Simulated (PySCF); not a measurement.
Run report: Hg, atomic calculation

Hg, configuration 1s2 2s2 2p6 3s2 3p6 3d10 4s2 4p6 4d10 4f14 5s2 5p6 5d10 6s1 6p1, multiplicity 3. Computed at this level: unrestricted HSE06, x2c-TZVPPall, spin-free X2C-1e, Gaussian nucleus (PySCF).

## Key numbers

- outcome: converged
- total energy: −19625.1024 hartree
- ⟨S²⟩: 2.002
- ⟨L²⟩: 2.03
- SCF iterations: 8
- hardware: 1 CPU thread, shared host
- CPU time: 17 s (integrals apart)

## Notes

This is not the ground configuration of the species.

## The input
```python
from pyscf import gto, scf, dft, mp, cc
import basis_set_exchange as bse
mol = gto.M(atom="Hg 0 0 0", charge=0, spin=2, symmetry="D2h",
            basis=gto.basis.parse(bse.get_basis("x2c-TZVPPall", elements=["Hg"], fmt="nwchem")),
            nucmod="G")
mf = dft.UKS(mol, xc="HSE06").sfx2c1e()
mf.irrep_nelec = {'Ag': (12, 11), 'B1g': (3, 3), 'B2g': (3, 3), 'B3g': (3, 3), 'Au': (1, 1), 'B1u': (6, 6), 'B2u': (7, 6), 'B3u': (6, 6)}
mf.kernel()
```

The script is an equivalent of what the driver set up; the driver started from orbitals of its own, so the log can be shorter than this script's would be, and it computed the properties (radii, ⟨L²⟩, response) afterwards. It held the occupations shell by shell, which the script's counts by irreducible representation don't always enforce.

## Output (extracts)
```
damping factor = 0
level_shift factor = 0
DIIS = <class 'pyscf.scf.diis.CDIIS'>
diis_start_cycle = 1
diis_space = 10
diis_damp = 0
SCF conv_tol = 1e-09
SCF conv_tol_grad = None
number electrons alpha = 41  beta = 39
XC functionals = HSE06
    J. Heyd, G. E. Scuseria, and M. Ernzerhof.,  J. Chem. Phys. 118, 8207 (2003)
    J. Heyd, G. E. Scuseria, and M. Ernzerhof.,  J. Chem. Phys. 124, 219906 (2006)
    A. V. Krukau, O. A. Vydrov, A. F. Izmaylov, and G. E. Scuseria.,  J. Chem. Phys. 125, 224106 (2006)
cycle= 1 E= -19625.1000268578  delta_E= -0.0189  |g|= 0.175  |ddm|= 0.403
cycle= 2 E= -19625.0988491728  delta_E= 0.00118  |g|= 0.183  |ddm|= 0.184
cycle= 3 E= -19625.102299388  delta_E= -0.00345  |g|= 0.0169  |ddm|= 0.101
cycle= 4 E= -19625.1023564882  delta_E= -5.71e-05  |g|= 0.000981  |ddm|= 0.0151
cycle= 5 E= -19625.1023577393  delta_E= -1.25e-06  |g|= 0.000318  |ddm|= 0.0035
cycle= 6 E= -19625.1023578377  delta_E= -9.84e-08  |g|= 4.71e-05  |ddm|= 0.0012
cycle= 7 E= -19625.1023578387  delta_E= -1.03e-09  |g|= 5.48e-06  |ddm|= 0.000117
cycle= 8 E= -19625.1023578387  delta_E=    0  |g|= 3.83e-07  |ddm|= 1.27e-05
converged SCF energy = -19625.1023578387  <S^2> = 2.0021571  2S+1 = 3.0014378
```

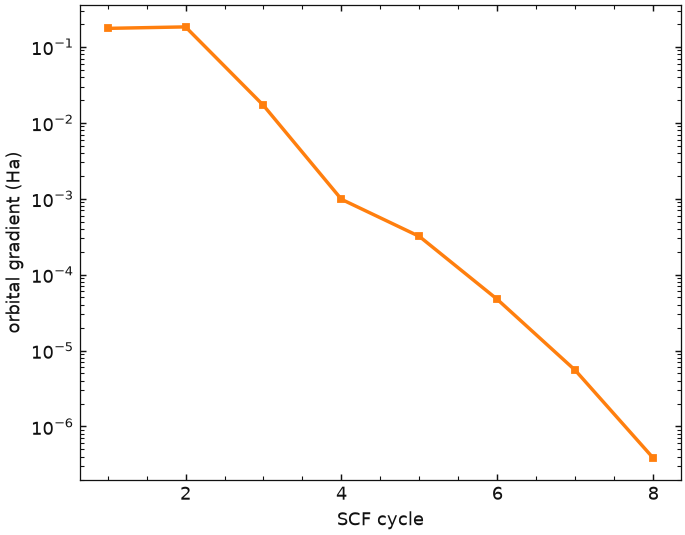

Fig. 1: Convergence: orbital gradient against the SCF cycle. The residual falls almost steadily, with no more than small rises or pauses. It goes from 0.17 to 3.8×10⁻⁷ in 8 steps.

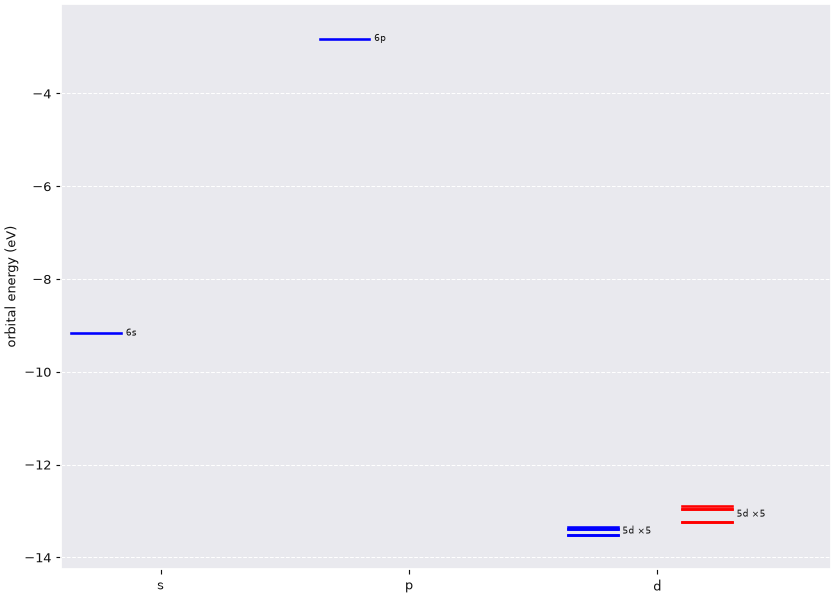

Fig. 2: Orbital energies of the mean field, from the top down to −13.5 eV, by angular momentum, α spin at the left of each column and β at the right; ×n counts the orbitals under one label. Empty levels that the record names by l alone aren't drawn. The highest filled orbital is 6p α at −2.82 eV, the lowest empty one s β at −6.52 eV.
